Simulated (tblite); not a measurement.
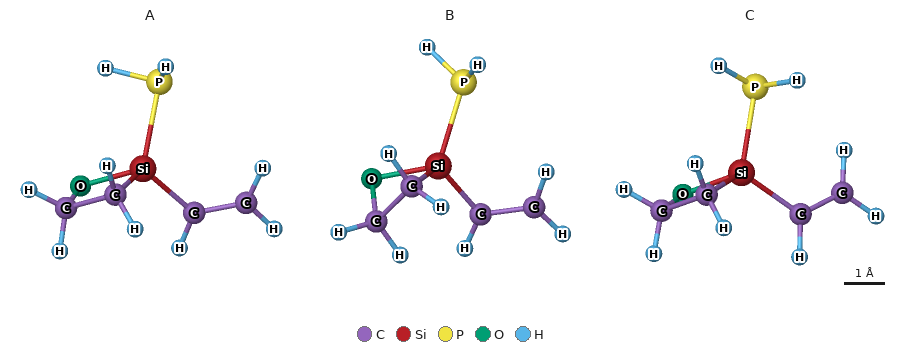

3 geometries from one relaxation of C4H9OPSi, in shuffled order. A ball-and-stick model, seen at a tilt.

Level of theory: GFN2-xTB geometry optimisation, gas phase in tblite 0.8.0. 

Q: Put them in the order of the run, from the start to the converged end.

A: B, A, C. They are steps 0, 50, 129, at +52.6 kcal/mol, +1.99 kcal/mol relative to the last. Over 129 geometry steps the energy falls by 52.6 kcal/mol. The atom that moves furthest after the best rigid fit is an H atom (1.44 Å). Largest moves by element: H 1.44 Å, C 0.64 Å, O 0.62 Å, P 0.43 Å, Si 0.21 Å. Among the contacts that change: H–P 1.462 → 1.383 Å, C–Si 1.819 → 1.888 Å, C–Si 1.858 → 1.921 Å, P–Si 2.187 → 2.243 Å. Bond angles that change, for instance: H–P–H 113.9° → 92.3°, Si–P–H 115.0° → 95.9°, Si–P–H 108.5° → 94.0°. Among other motions, torsion angles change about C–Si by about 45°, C–O by about 45°, C–C by about 40°. Cost: 1.7 s on 1 thread of Intel(R) Xeon(R) Platinum 8259CL CPU @ 2.50GHz, on a shared host.
